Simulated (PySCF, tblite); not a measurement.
# C₄H₈O₃: Lewis adducts, NMR shifts, part 2 of 4

tblite 0.8.0 and PySCF 2.14.0. Atoms count from 0. The steps go on from the part before.

## 7. Optimising the geometry with GFN2-xTB

This step treats C4H9O3−, `COCC[C@H]([O-])O`.

The job: settings as JSON, then the geometry in Å.

```
{"job": {"kind": "relax", "xc": "GFN2-xTB", "basis": "xTB"}, "charge": -1, "multiplicity": 1}
C     -2.649400    -0.262100    -0.081900
O     -1.405700    -0.053200    -0.644200
C     -0.356600    -0.068000     0.337200
C      0.933500     0.174200    -0.407700
C      2.112700     0.169900     0.549600
O      2.061600     0.011300     1.723100
O      3.266100     0.395000    -0.128000
H     -2.731000    -1.219600     0.452600
H     -2.921300     0.537600     0.640300
H     -3.400100    -0.245300    -0.896400
H     -0.542300     0.732800     1.079800
H     -0.357100    -1.025000     0.890100
H      1.085000    -0.622800    -1.128100
H      0.923600     1.107200    -0.955200
H      3.969000     0.398600     0.542000
H      2.313200    -0.906800     0.607500
```

Output:

```text
step      E/eV     max force
  0    -690.10498   18.367
  1    -692.80141    6.288
  2    -693.61661    3.027
  3    -694.17619    1.375
  4    -694.25957    1.152
  5    -694.36391    0.778
  6    -694.39174    0.464
  7    -694.40589    0.402
  8    -694.42211    0.480
  9    -694.44090    0.655
 10    -694.45688    0.538
 11    -694.46726    0.270
 12    -694.47398    0.247
 13    -694.47824    0.215
 14    -694.48257    0.234
 15    -694.48695    0.214
 16    -694.49099    0.208
 17    -694.49544    0.205
 18    -694.50172    0.283
 19    -694.51039    0.342
 20    -694.52002    0.317
 21    -694.52714    0.479
 22    -694.51744    1.117
 23    -694.53645    0.219
 24    -694.53944    0.154
 25    -694.54452    0.178
 26    -694.54823    0.217
 27    -694.55102    0.145
 28    -694.55375    0.162
 29    -694.55601    0.234
 30    -694.55771    0.174
 31    -694.55961    0.117
 32    -694.56150    0.107
 33    -694.56246    0.090
 34    -694.56412    0.092
 35    -694.56479    0.049
 36    -694.56518    0.076
 37    -694.56559    0.083
 38    -694.56613    0.060
 39    -694.56698    0.049
 40    -694.56729    0.049
 41    -694.56758    0.047
 42    -694.56787    0.051
 43    -694.56823    0.043
 44    -694.56855    0.046
 45    -694.56887    0.054
 46    -694.56929    0.056
 47    -694.56993    0.081
 48    -694.57076    0.126
 49    -694.57152    0.102
 50    -694.57242    0.053
 51    -694.57294    0.044
 52    -694.57326    0.048
 53    -694.57377    0.059
 54    -694.57411    0.049
 55    -694.57449    0.051
 56    -694.57494    0.057
 57    -694.57553    0.064
 58    -694.57611    0.056
 59    -694.57655    0.046
 60    -694.57684    0.069
 61    -694.57709    0.050
 62    -694.57743    0.074
 63    -694.57786    0.048
 64    -694.57830    0.045
 65    -694.57856    0.040
 66    -694.57878    0.040
 67    -694.57896    0.030
 68    -694.57909    0.026
 69    -694.57917    0.022
 70    -694.57925    0.021
 71    -694.57932    0.023
 72    -694.57940    0.023
 73    -694.57947    0.027
 74    -694.57953    0.024
 75    -694.57960    0.022
 76    -694.57970    0.028
 77    -694.57985    0.034
 78    -694.58006    0.049
 79    -694.58027    0.048
 80    -694.58041    0.026
 81    -694.58049    0.020
 82    -694.58055    0.019
 83    -694.58061    0.019
 84    -694.58065    0.019
 85    -694.58069    0.023
 86    -694.58073    0.023
 87    -694.58079    0.026
 88    -694.58084    0.025
 89    -694.58088    0.014
 90    -694.58090    0.016
 91    -694.58093    0.014
 92    -694.58096    0.018
 93    -694.58099    0.014
 94    -694.58101    0.011
 95    -694.58103    0.012
 96    -694.58106    0.016
 97    -694.58111    0.017
 98    -694.58115    0.020
 99    -694.58120    0.016
100    -694.58124    0.015
101    -694.58127    0.012
102    -694.58130    0.011
103    -694.58132    0.010
104    -694.58134    0.012
105    -694.58136    0.012
106    -694.58138    0.012
107    -694.58140    0.009
```

Along the way: (not every step is listed)

```
step  energy from step 0 (eV)  largest force (eV/Å)
   0                   0.0000               18.3669
   1                  -2.6964                6.2878
   2                  -3.5116                3.0269
   3                  -4.0712                1.3755
   4                  -4.1546                1.1515
   5                  -4.2589                0.7776
   6                  -4.2868                0.4644
   7                  -4.3009                0.4018
   8                  -4.3171                0.4801
  17                  -4.3905                0.2048
  26                  -4.4433                0.2173
  35                  -4.4598                0.0491
  44                  -4.4636                0.0464
  53                  -4.4688                0.0592
  62                  -4.4725                0.0745
  71                  -4.4743                0.0226
  80                  -4.4754                0.0260
  89                  -4.4759                0.0143
  98                  -4.4762                0.0199
 102                  -4.4763                0.0106
 103                  -4.4763                0.0102
 104                  -4.4764                0.0121
 105                  -4.4764                0.0122
 106                  -4.4764                0.0117
 107                  -4.4764                0.0095
```

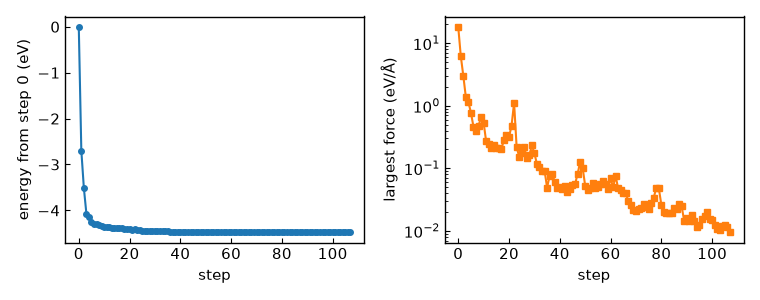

Energy and largest force along the relaxation.

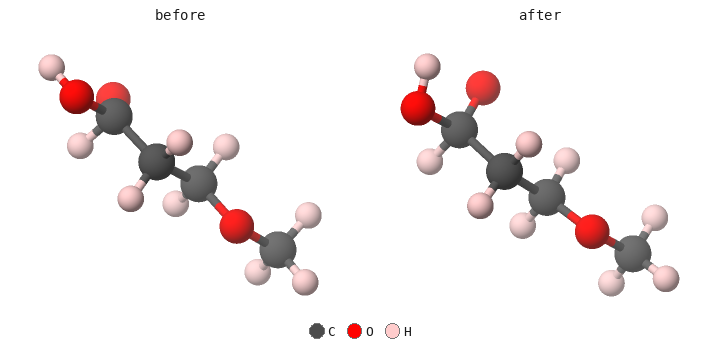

The geometry before (left) and after (right).

Distances of close pairs at the start and the end, largest changes first:

```
  bond  before (Å)  after (Å)  change (Å)
 C4–O6       1.357      1.493      +0.137
 C4–O5       1.185      1.276      +0.091
 C3–C4       1.519      1.589      +0.070
C4–H15       1.097      1.144      +0.047
 C0–H9       1.108      1.092      -0.016
 C0–O1       1.381      1.393      +0.012
 C0–H8       1.111      1.100      -0.011
C2–H10       1.108      1.099      -0.009
```

The next job starts from the end point, and lists it.

## 8. Harmonic vibrations with GFN2-xTB

The job: settings as JSON, then the geometry in Å.

```
{"job": {"kind": "ir", "xc": "GFN2-xTB", "basis": "xTB"}, "charge": -1, "multiplicity": 1}
C     -2.665518    -0.176946    -0.041751
O     -1.434289     0.032643    -0.658218
C     -0.340513    -0.208749     0.228411
C      0.988534     0.077581    -0.426209
C      2.121779    -0.101472     0.672872
O      1.997794     0.628871     1.712045
O      3.393796     0.139162    -0.071213
H     -2.773029    -1.217669     0.303096
H     -2.798415     0.481759     0.829485
H     -3.441107     0.039137    -0.778896
H     -0.428909     0.432791     1.115904
H     -0.377727    -1.257739     0.564646
H      1.173299    -0.591084    -1.268195
H      1.008820     1.110028    -0.776933
H      3.703335     0.964417     0.318059
H      2.173513    -1.228962     0.857584
```

Output:

```text
mode    cm-1     km/mol
  1      52.4      2.49
  2      93.9      9.87
  3     120.5      7.11
  4     126.6      3.65
  5     220.5     81.56
  6     231.9     18.93
  7     292.0      0.88
  8     319.8      5.28
  9     468.2     12.24
 10     490.0     15.52
 11     550.0     13.70
 12     789.5    382.87
 13     811.6     11.93
 14     861.4     57.82
 15     974.5     79.61
 16    1022.8     72.79
 17    1089.6     53.03
 18    1102.4     68.35
 19    1110.6      1.55
 20    1134.7      1.15
 21    1163.9     16.51
 22    1174.0     12.12
 23    1218.7      8.51
 24    1259.0      6.53
 25    1287.4    103.91
 26    1332.0     68.86
 27    1337.0     25.58
 28    1407.2     24.43
 29    1408.9    472.69
 30    1475.3      0.59
 31    1483.8      0.81
 32    1494.0      3.76
 33    1506.8      0.83
 34    2311.2    492.54
 35    2834.2     51.84
 36    2837.2    137.67
 37    2874.2     71.58
 38    2894.7     42.82
 39    2963.5    114.79
 40    2980.0     59.47
 41    2984.0     76.80
 42    3560.4      5.94
ZPE 332.863  H(298)-E 358.579  G(298)-E 245.680 kJ/mol  S 378.66 J/(mol K)
```

Which atoms move in the most intense modes:

```
cm⁻¹  km/mol                       atoms
 220    81.6                    H14 82 %
 790   382.9            C4 64 %, O6 24 %
 974    79.6   C2 40 %, O1 20 %, H9 17 %
1287   103.9                    H15 76 %
1409   472.7  C4 44 %, H15 22 %, O5 13 %
2311   492.5                    H15 95 %
2837   137.7                    H11 81 %
2964   114.8                    H12 89 %
```

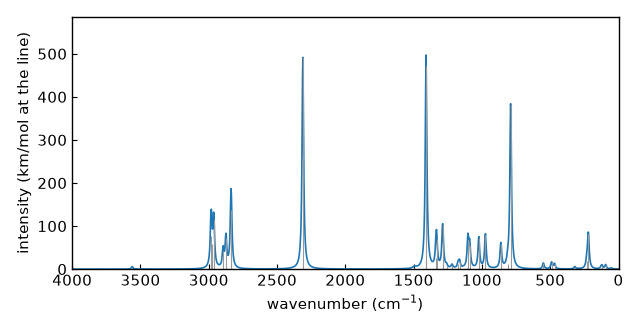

The infrared spectrum from these modes, unscaled. Lines are broadened to a width of 14 cm⁻¹ (Lorentzian).

## 9. Geometry optimisation at PBE0-D3(BJ)/ma-def2-SVP

This step treats C4H9O3−, `COCC[C@H]([O-])O`.

Settings changed since step 8:

```diff
@@ -1,2 +1,2 @@
-{"job": {"kind": "ir", "xc": "GFN2-xTB", "basis": "xTB"}, "charge": -1, "multiplicity": 1}
+{"job": {"xc": "PBE0", "basis": "ma-def2-SVP", "d3": "d3bj", "grid": 1, "kind": "geom"}, "charge": -1, "multiplicity": 1}
 C     -2.665518    -0.176946    -0.041751
```

Output:

```text
step   0  E = -382.82704553  max force = 0.025354
step   1  E = -382.82905869  max force = 0.005892
step   2  E = -382.82915229  max force = 0.003706
step   3  E = -382.82928099  max force = 0.001077
step   4  E = -382.82928716  max force = 0.000602
step   5  E = -382.82928837  max force = 0.000268
optimisation converged
```

It took 1.7 min on 1 thread of Arm Neoverse N1, shared host; peak memory 0.67 GiB.

The steps of the relaxation:

```
step  energy from step 0 (eV)  largest force component (eV/Å)
   0                   0.0000                          1.3038
   1                  -0.0548                          0.3030
   2                  -0.0573                          0.1906
   3                  -0.0608                          0.0554
   4                  -0.0610                          0.0310
   5                  -0.0610                          0.0138
```

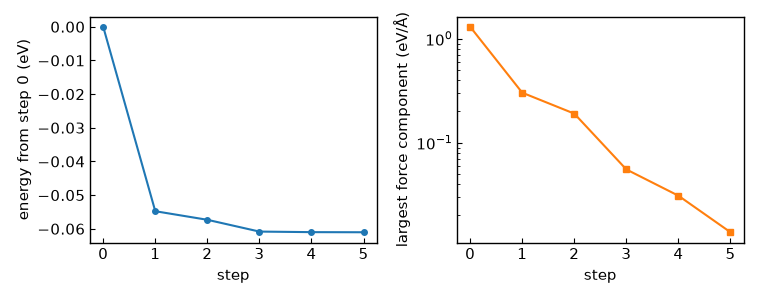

Energy and force, step by step.

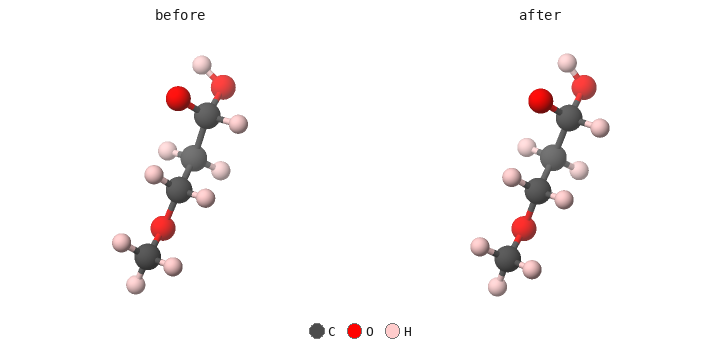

The geometry before (left) and after (right).

Distances of close pairs at the start and the end, largest changes first:

```
  bond  before (Å)  after (Å)  change (Å)
 C3–C4       1.589      1.551      -0.038
 C4–O5       1.276      1.304      +0.028
C3–H12       1.091      1.105      +0.014
 C4–O6       1.493      1.480      -0.013
C3–H13       1.091      1.103      +0.013
 C0–H8       1.100      1.111      +0.011
 C0–H9       1.092      1.102      +0.010
 C0–H7       1.102      1.112      +0.010
```

The end geometry stands in the next job.

```
                         at the end point                value
  point group (found at 0.08 Å tolerance)                   C1
rotational constants (GHz, main isotopes)  7.863, 1.081, 0.989
```

## 10. Harmonic vibrations (C4H9O3−): PBE0-D3(BJ)/ma-def2-SVP

The job: settings as JSON, then the geometry in Å.

```
{"job": {"xc": "PBE0", "basis": "ma-def2-SVP", "d3": "d3bj", "grid": 2, "kind": "hessian"}, "charge": -1, "multiplicity": 1}
C     -2.642866    -0.117115    -0.214308
O     -1.376453     0.060501    -0.742259
C     -0.348990    -0.159868     0.214573
C      1.016066     0.105103    -0.357291
C      2.095432    -0.179083     0.719257
O      1.956766     0.505163     1.820946
O      3.393867     0.088114     0.061274
H     -2.797941    -1.150461     0.165747
H     -2.846633     0.576205     0.629524
H     -3.383076     0.073981    -1.008081
H     -0.496094     0.494612     1.094760
H     -0.413308    -1.209351     0.577203
H      1.187083    -0.518303    -1.253412
H      1.103984     1.165371    -0.649689
H      3.749820     0.714641     0.704479
H      2.106910    -1.310612     0.860078
```

Output:

```text
coarse grid: 13184 points
cycle   1  E = -382.5039060018  dE =  7.713e-01  |g| = 1.089e+00  |ddm| = 4.260e+00
cycle   2  E = -377.5429344515  dE =  4.961e+00  |g| = 3.129e+00  |ddm| = 3.497e+02
cycle   3  E = -382.5620669752  dE = -5.019e+00  |g| = 9.095e-01  |ddm| = 3.494e+02
cycle   4  E = -382.7382778572  dE = -1.762e-01  |g| = 2.392e-01  |ddm| = 1.382e+00
cycle   5  E = -382.7528197917  dE = -1.454e-02  |g| = 1.564e-01  |ddm| = 8.431e-01
cycle   6  E = -382.7573866868  dE = -4.567e-03  |g| = 4.299e-02  |ddm| = 4.279e-01
cycle   7  E = -382.7577655561  dE = -3.789e-04  |g| = 1.192e-02  |ddm| = 1.077e-01
cycle   8  E = -382.7577894264  dE = -2.387e-05  |g| = 5.333e-03  |ddm| = 2.457e-02
cycle   9  E = -382.7577947483  dE = -5.322e-06  |g| = 8.563e-04  |ddm| = 6.240e-03
final grid: 126808 points
cycle  10  E = -382.8293709551  dE = -2.965e-05  |g| = 1.360e-02  |ddm| = 8.665e-02
cycle  11  E = -382.8293216210  dE =  4.933e-05  |g| = 2.114e-02  |ddm| = 4.751e-02
cycle  12  E = -382.8294070140  dE = -8.539e-05  |g| = 1.910e-03  |ddm| = 3.670e-02
cycle  13  E = -382.8294077948  dE = -7.809e-07  |g| = 3.923e-04  |ddm| = 4.978e-03
cycle  14  E = -382.8294078200  dE = -2.512e-08  |g| = 1.790e-04  |ddm| = 1.284e-03
cycle  15  E = -382.8294078267  dE = -6.684e-09  |g| = 2.352e-05  |ddm| = 2.637e-04
cycle  16  E = -382.8294078268  dE = -1.338e-10  |g| = 6.487e-06  |ddm| = 9.335e-05
cycle  17  E = -382.8294078268  dE = -1.069e-11  |g| = 2.380e-06  |ddm| = 2.880e-05
converged SCF energy = -382.8294078268

mode    cm-1
  1      69.6
  2     101.5
  3     130.6
  4     157.0
  5     237.0
  6     265.2
  7     311.1
  8     332.8
  9     484.4
 10     505.8
 11     577.7
 12     811.4
 13     862.6
 14     912.8
 15    1008.7
 16    1091.2
 17    1110.7
 18    1152.0
 19    1171.2
 20    1194.5
 21    1209.4
 22    1222.6
 23    1248.4
 24    1273.6
 25    1302.7
 26    1321.2
 27    1384.0
 28    1447.0
 29    1449.4
 30    1451.8
 31    1458.0
 32    1477.8
 33    1496.0
 34    2627.2
 35    2953.1
 36    2967.3
 37    3008.4
 38    3038.3
 39    3054.8
 40    3108.5
 41    3112.6
 42    3836.3
ZPE 346.535  H(298)-E 371.346  G(298)-E 260.415 kJ/mol  S 372.06 J/(mol K)
```

It took 20 min on 1 thread of Arm Neoverse N1, shared host; peak memory 2.5 GiB.

Zero-point energy 346.54 kJ/mol (xTB gave 332.86).

## 11. Single point (C4H9O3−): wB97X-D3(BJ)/ma-def2-SVP

Geometry: PBE0-D3(BJ)/ma-def2-SVP.

Settings changed since step 10:

```diff
@@ -1,2 +1,2 @@
-{"job": {"xc": "PBE0", "basis": "ma-def2-SVP", "d3": "d3bj", "grid": 2, "kind": "hessian"}, "charge": -1, "multiplicity": 1}
+{"job": {"kind": "sp", "xc": "wB97X", "basis": "ma-def2-SVP", "d3": "d3bj", "grid": 2}, "charge": -1, "multiplicity": 1}
 C     -2.642866    -0.117115    -0.214308
```

Output:

```text
coarse grid: 13184 points
cycle   1  E = -383.0415899422  dE =  9.449e-01  |g| = 1.110e+00  |ddm| = 4.158e+00
cycle   2  E = -382.9557461619  dE =  8.584e-02  |g| = 1.359e+00  |ddm| = 5.346e+00
cycle   3  E = -383.2962401874  dE = -3.405e-01  |g| = 1.281e-01  |ddm| = 3.683e+00
cycle   4  E = -383.2986511633  dE = -2.411e-03  |g| = 7.008e-02  |ddm| = 2.804e-01
cycle   5  E = -383.2995944402  dE = -9.433e-04  |g| = 1.182e-02  |ddm| = 1.238e-01
cycle   6  E = -383.2996274618  dE = -3.302e-05  |g| = 3.292e-03  |ddm| = 3.872e-02
cycle   7  E = -383.2996308385  dE = -3.377e-06  |g| = 7.321e-04  |ddm| = 1.451e-02
final grid: 126808 points
cycle   8  E = -383.3757438575  dE = -3.195e-05  |g| = 8.544e-03  |ddm| = 4.441e-02
cycle   9  E = -383.3757413545  dE =  2.503e-06  |g| = 9.677e-03  |ddm| = 2.196e-02
cycle  10  E = -383.3757577487  dE = -1.639e-05  |g| = 3.788e-04  |ddm| = 1.105e-02
cycle  11  E = -383.3757577789  dE = -3.027e-08  |g| = 3.200e-04  |ddm| = 1.421e-03
cycle  12  E = -383.3757578009  dE = -2.197e-08  |g| = 7.150e-05  |ddm| = 7.530e-04
cycle  13  E = -383.3757578024  dE = -1.469e-09  |g| = 1.850e-05  |ddm| = 2.174e-04
converged SCF energy = -383.3757578024
```

Wall time 14 s (1 thread of Arm Neoverse N1, shared host); peak memory 0.89 GiB.

## 12. Single point (C₄H₉O₃−): wB97X-D3(BJ)/ma-def2-SVP in dichloromethane

Geometry: PBE0-D3(BJ)/ma-def2-SVP.

Settings changed since step 11:

```diff
@@ -1,2 +1,2 @@
-{"job": {"kind": "sp", "xc": "wB97X", "basis": "ma-def2-SVP", "d3": "d3bj", "grid": 2}, "charge": -1, "multiplicity": 1}
+{"job": {"kind": "sp", "xc": "wB97X", "basis": "ma-def2-SVP", "d3": "d3bj", "grid": 2, "solvent": "dichloromethane"}, "charge": -1, "multiplicity": 1}
 C     -2.642866    -0.117115    -0.214308
```

Output:

```text
final grid: 126808 points
cycle   1  E = -383.4683871737  dE = -3.152e-03  |g| = 3.463e-02  |ddm| = 8.497e-01
cycle   2  E = -383.4686555671  dE = -2.684e-04  |g| = 3.176e-02  |ddm| = 1.896e-01
cycle   3  E = -383.4688550994  dE = -1.995e-04  |g| = 6.690e-03  |ddm| = 6.593e-02
cycle   4  E = -383.4688779565  dE = -2.286e-05  |g| = 3.291e-03  |ddm| = 5.339e-02
cycle   5  E = -383.4688816224  dE = -3.666e-06  |g| = 6.778e-04  |ddm| = 1.780e-02
cycle   6  E = -383.4688818111  dE = -1.887e-07  |g| = 3.205e-04  |ddm| = 3.739e-03
cycle   7  E = -383.4688818606  dE = -4.951e-08  |g| = 8.661e-05  |ddm| = 1.887e-03
cycle   8  E = -383.4688818683  dE = -7.736e-09  |g| = 2.334e-05  |ddm| = 1.124e-03
converged SCF energy = -383.4688818683
```

Run time: 14 s. Hardware: 1 thread of Arm Neoverse N1, shared host; peak memory 1 GiB.

## 13. Single point (C4H8O3): wB97X-D3(BJ)/ma-def2-SVP in dichloromethane

Geometry: PBE0-D3(BJ)/ma-def2-SVP.

The job: settings as JSON, then the geometry in Å.

```
{"job": {"kind": "sp", "xc": "wB97X", "basis": "ma-def2-SVP", "d3": "d3bj", "grid": 2, "solvent": "dichloromethane"}, "charge": 0, "multiplicity": 1}
C     -2.665603    -0.256027    -0.076659
O     -1.395013    -0.061847    -0.621173
C     -0.373999    -0.060380     0.333979
C      0.936030     0.159564    -0.387093
C      2.115923     0.173786     0.538265
O      2.072570     0.013020     1.731886
O      3.265719     0.389169    -0.116991
H     -2.742402    -1.228650     0.447578
H     -2.930340     0.544471     0.641540
H     -3.390695    -0.242658    -0.901662
H     -0.535395     0.736772     1.086652
H     -0.348637    -1.018330     0.890235
H      1.096167    -0.625168    -1.144671
H      0.916134     1.109142    -0.946368
H      3.976507     0.381680     0.541491
```

Output:

```text
final grid: 121432 points
cycle   1  E = -382.7846852366  dE = -7.968e-04  |g| = 2.507e-02  |ddm| = 2.984e-01
cycle   2  E = -382.7847097575  dE = -2.452e-05  |g| = 2.671e-02  |ddm| = 6.619e-02
cycle   3  E = -382.7848394712  dE = -1.297e-04  |g| = 3.778e-03  |ddm| = 2.600e-02
cycle   4  E = -382.7848447272  dE = -5.256e-06  |g| = 1.746e-03  |ddm| = 1.266e-02
cycle   5  E = -382.7848456327  dE = -9.055e-07  |g| = 4.976e-04  |ddm| = 4.027e-03
cycle   6  E = -382.7848457065  dE = -7.388e-08  |g| = 1.231e-04  |ddm| = 1.080e-03
cycle   7  E = -382.7848457138  dE = -7.251e-09  |g| = 4.728e-05  |ddm| = 4.933e-04
converged SCF energy = -382.7848457138
```

It took 12 s on 1 thread of Arm Neoverse N1, shared host; peak memory 1 GiB.

(Part 2 of 4 ends here.)
